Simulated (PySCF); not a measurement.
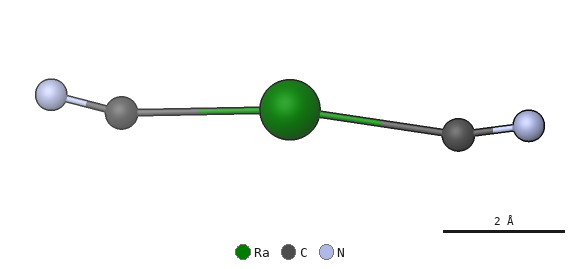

Starting structure of RaC2N2. The picture is a ball-and-stick view, seen at a tilt.

The start is a saddle point found before, displaced along its imaginary mode.

Computed with RKS TPSS, Ra CRENBL with ECP78, C def2-SVP, N def2-SVP; non-relativistic Hamiltonian with scalar-relativistic core potentials; density fitting in PySCF 2.14.0.

Input
```
mol = gto.M(atom='''
Ra    -0.01073    -0.02218     0.00000
C      0.10884     0.22506     2.82331
N     -0.00670    -0.01386     4.00338
C      0.10884     0.22506    -2.82331
N     -0.00670    -0.01386    -4.00338''',
    basis={'Ra': 'CRENBL', 'C': 'def2-SVP', 'N': 'def2-SVP'},
    ecp={'Ra': 'CRENBL'},
    charge=0, spin=0)
mf = dft.RKS(mol, xc='TPSS')
mf.grids.atom_grid = (50, 194)  # f atoms: at least (60, 302), unpruned
mf = mf.density_fit()  # Ra AutoAux, C def2-universal-JKFIT, N def2-universal-JKFIT
mf.conv_tol = 1e-08; mf.max_cycle = 55
mf.kernel(dm0)
# quasi-Newton relaxation in Cartesian coordinates to a largest gradient under 0.00045 Eh/bohr, steps kept in the point group
```

Run as
```bash
OMP_NUM_THREADS=2 python run.py
```

Where does the relaxation end?

The atom that moves furthest after the best rigid fit is Ra1 (1.18 Å). By element the largest moves are Ra 1.18 Å, N 0.85 Å, C 0.47 Å. Among the contacts that change: Ra1–C2 2.837 → 2.739 Å, C2–N3 1.210 → 1.179 Å. Among the angles between lasting bonds that change: C2–Ra1–C4 168.9° → 118.7°, Ra1–C2–N3 161.8° → 171.1°. After 30 geometry steps the energy has fallen by 32.2 kJ/mol. The largest force component goes from 2.9 to 0.0029 eV/Å.

History of the run:

| step | E − E(0), kJ/mol | largest force component, eV/Å |
| --- | --- | --- |
| 0 | 0.00 | 2.8624 |
| 1 | -1.19 | 3.2617 |
| 2 | -9.74 | 0.2449 |
| 3 | -10.88 | 0.1839 |
| 4 | -12.10 | 0.2028 |
| 5 | -13.42 | 0.2320 |
| 6 | -14.82 | 0.2586 |
| 7 | -16.23 | 0.2779 |
| 8 | -22.86 | 0.3141 |
| 9 | -25.41 | 0.2912 |
| 10 | -27.44 | 0.3744 |
| 11 | -29.59 | 0.7854 |
| 12 | -30.17 | 0.2799 |
| 13 | -30.31 | 0.1175 |
| 14 | -30.34 | 0.1362 |
| 15 | -30.44 | 0.1700 |
| 16 | -30.67 | 0.4477 |
| 17 | -30.93 | 0.3311 |
| 18 | -31.42 | 0.3244 |
| 19 | -31.56 | 0.0420 |
| 21 | -31.73 | 0.0882 |
| 22 | -31.82 | 0.2122 |
| 23 | -31.89 | 0.2990 |
| 24 | -32.01 | 0.1847 |
| 25 | -32.11 | 0.0961 |
| 26 | -32.16 | 0.1124 |
| 27 | -32.17 | 0.1438 |
| 28 | -32.18 | 0.0853 |
| 29 | -32.19 | 0.0232 |
| 30 | -32.19 | 0.0029 |

The structure at the end:

```xyz
5

Ra   -0.5238   -1.0827    0.0000
C     0.0842    0.1740    2.3570
N     0.2745    0.5675    3.4523
C     0.0842    0.1740   -2.3570
N     0.2745    0.5675   -3.4523
```

After the run, drawn alike:

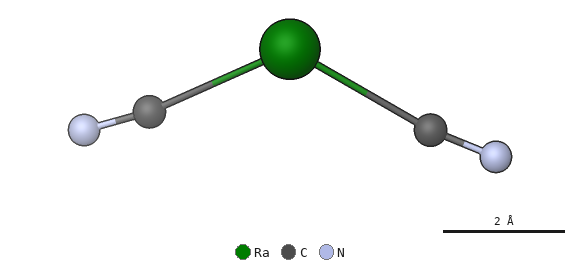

Cost: the PySCF run behind this (5 atoms in its input) took 91 s on 2 threads of Arm Neoverse V1. The host was shared with other jobs, which can slow a run.
